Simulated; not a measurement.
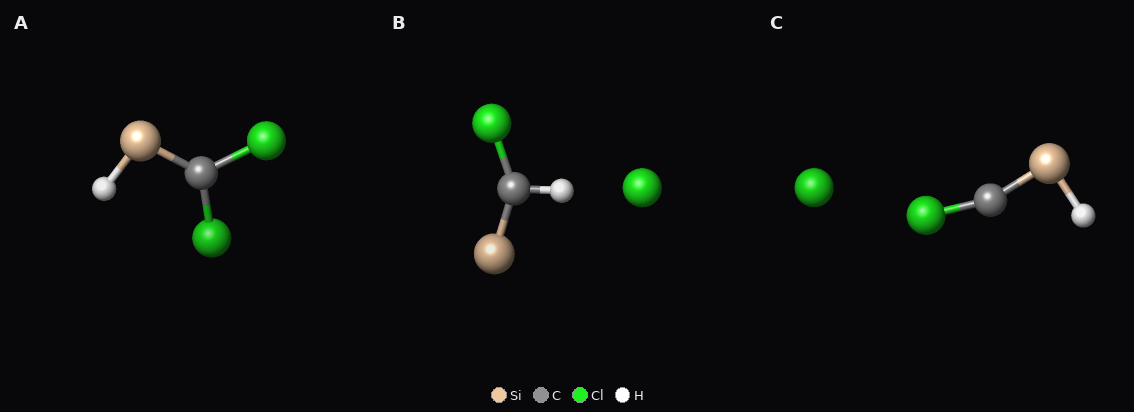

3 stationary structures of one formula. Charge −1, singlet. Geometries: PBE-D4/def2-SVPD. Electronic energies: PBE-D4/def2-SVPD, without zero-point energy. No frequency run is at hand to confirm each as a minimum.

Rank them by energy, lowest first.

Answer. B is lowest (Cs); A lies 17.1 kJ/mol above it (Cs), C lies 105.7 kJ/mol above it (Cs).

Run times: 3 timed runs behind this (inputs of 5 atoms) needed 21 to 42 s of wall time each, on 2 threads of Arm Neoverse V1. The hosts were shared with other jobs. The program was a development build.
